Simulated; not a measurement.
# Ga₂SbP₃: what the fields show

```cif
data_structure
_symmetry_space_group_name_H-M 'P 1'
_symmetry_Int_Tables_number 1
_cell_length_a 6.2993
_cell_length_b 6.2993
_cell_length_c 7.7949
_cell_angle_alpha 90.001
_cell_angle_beta 89.999
_cell_angle_gamma 124.569
_cell_volume 254.70
loop_
_atom_site_label
_atom_site_type_symbol
_atom_site_fract_x
_atom_site_fract_y
_atom_site_fract_z
_atom_site_occupancy
Ga1 Ga 0.69131 0.41079 0.24989 1
Ga2 Ga 0.41174 0.69036 0.24990 1
Sb1 Sb 0.02899 0.02802 0.99990 1
P1 P 0.10892 0.79253 0.24990 1
P2 P 0.79349 0.10796 0.24989 1
P3 P 0.46721 0.46626 0.99989 1
Ga3 Ga 0.69131 0.41079 0.74989 1
Ga4 Ga 0.41175 0.69036 0.74990 1
Sb2 Sb 0.02897 0.02803 0.49990 1
P4 P 0.10892 0.79254 0.74989 1
P5 P 0.79349 0.10797 0.74991 1
P6 P 0.46720 0.46625 0.49990 1
```

Space group Amm2 (the run itself found P1); a cell that goes back to a database of computed crystals (as listed there, or changed since), not necessarily the ambient phase; started from the Li2CeO3-65 prototype, which need not be the ambient phase; changed on purpose from its base cell (shaken).

Method: DFT, PBEsol, plane waves, PAW.

In a PAW calculation such maps are meaningful between the atoms, not at the nuclei.

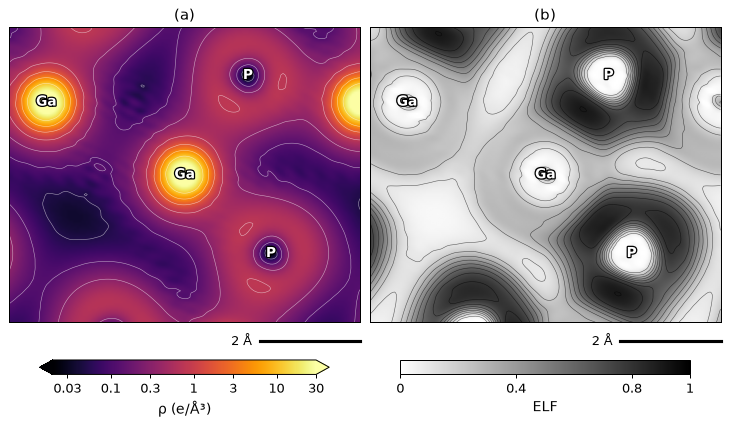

Figure 1. (a) valence charge density (pseudo); (b) electron localisation function on the (001) plane of the calculation cell.

**Interpret the plot.**

- The section cuts through Ga and P sites.
- Ga–P (2.35 Å): the density is about 0.55 e/Å³ at the midpoint; the ELF peaks at about 0.90 in the valence shell of P, 0.9 Å from its nucleus, and is about 0.75 at the midpoint.
- Between the atoms the lowest density in this plane is 0.04 e/Å³.

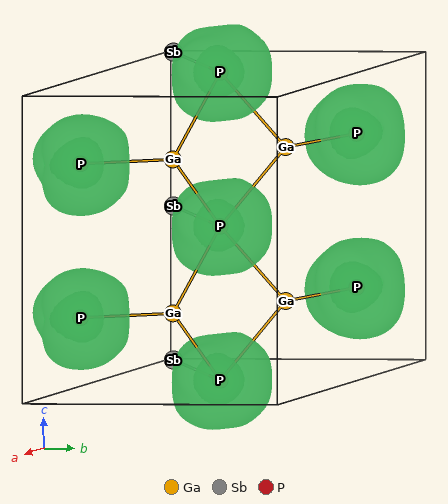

Figure 2. Isosurface of the electron localisation function at 0.65 (green), seen at an oblique angle. Only the valence region is drawn (cores and ρ < 0.01 e/Å³ removed). Sticks mark near contacts.

**Where are the electrons localised?**

At this value the surface marks out six regions on P in which the atom's valence shell and bonds are merged, counted in one cell of 12 atoms. Any copies at cell faces, edges or corners count once. Along the contacts the grid gives the following. Ga–P (2.33 Å): the ELF peaks at about 0.90 in the valence shell of P, 0.8 Å from its nucleus, and is about 0.70 at the midpoint. Sb–P (2.57 Å): the ELF peaks at about 0.90 in the valence shell of P, 0.9 Å from its nucleus, and is about 0.70 at the midpoint.

The PBEsol relaxation behind this (12 atoms in its input) took 72 s of wall time on one NVIDIA H100 GPU, with 2 threads of AMD EPYC 7R13 (Zen 3). The host was shared with other jobs. The program was a development build.
